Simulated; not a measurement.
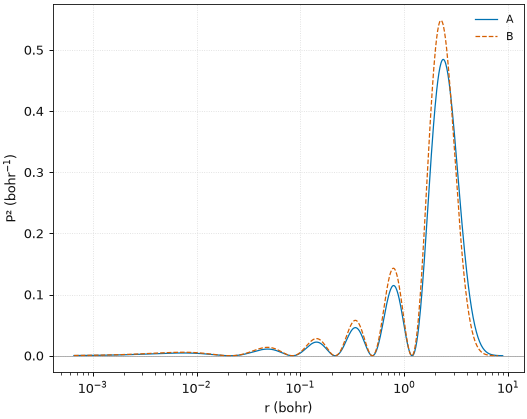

Two charge states of osmium were computed: Os²⁺ in [Xe] 4f14 5d4 6s2 (5d: 3 up, 1 down); Os⁺ in [Xe] 4f14 5d5 6s2 (5d: 4 up, 1 down). Computed with the in-house radial solver: scalar-relativistic Kohn-Sham, PBE, spin-polarised, spherical densities, point nucleus.

The plot shows P² of the 6s down orbital in both runs (large components where relativistic).

Q: Which curve belongs to which run?

Answer: A is Os⁺ in [Xe] 4f14 5d5 6s2 (5d: 4 up, 1 down) (⟨r⟩ = 2.76 bohr, eigenvalue −13.5 eV); B is Os²⁺ in [Xe] 4f14 5d4 6s2 (5d: 3 up, 1 down) (⟨r⟩ = 2.54 bohr, eigenvalue −22.9 eV). Fewer electrons screen less, so the orbital shrinks.

Time and hardware: of two timed runs behind this, the shorter needed 0.33 s of wall time and the longer 0.34 s, on one thread (processor not recorded).
